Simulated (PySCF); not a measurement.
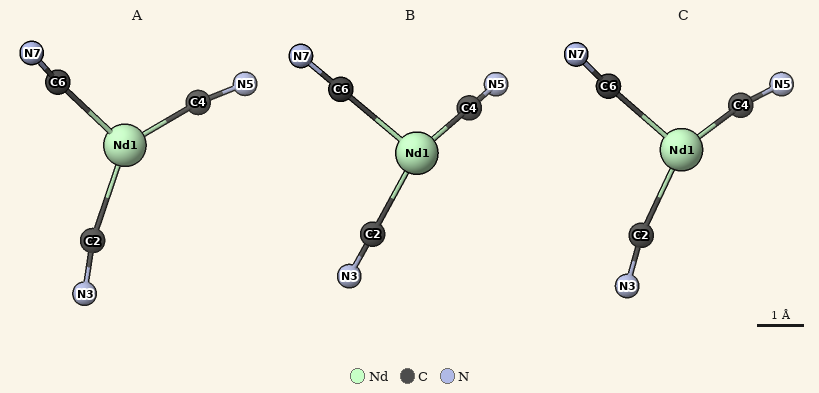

3 geometries from one relaxation of NdC$_{3}$N$_{3}$ (charge +1), in shuffled order. The picture is a ball-and-stick view, seen at a tilt.

The start is a saddle point found before, displaced along its imaginary mode.

Computed with PySCF 2.14.0, RKS PBE0, Nd lcecp-2-SVP with ECP48, C def2-SVP, N def2-SVP; non-relativistic Hamiltonian with scalar-relativistic core potentials; density fitting. Set-up: symmetry kept (C3v).

Q: Order the frames from highest to lowest energy.

A: A, C, B. They are steps 0, 4, 18, at +0.210 eV, +0.052 eV relative to the last. The energy falls by 0.210 eV in 18 geometry steps. The largest force component goes from 1.3 to 0.01 eV/Å. The largest move after the best rigid fit is that of Nd1, 0.74 Å. Largest moves by element: Nd 0.74 Å, N 0.53 Å, C 0.27 Å. Among the contacts that change: Nd1–C2 2.275 → 2.238 Å, C2–N3 1.182 → 1.170 Å. Bond angles that change, for instance: Nd1–C4–N5 163.4° → 179.3°, C2–Nd1–C4 117.8° → 105.6°.

The PySCF run behind this (7 atoms in its input) needed 1.8 min on 2 threads of Arm Neoverse V1. The host was shared with other jobs, which can slow a run.
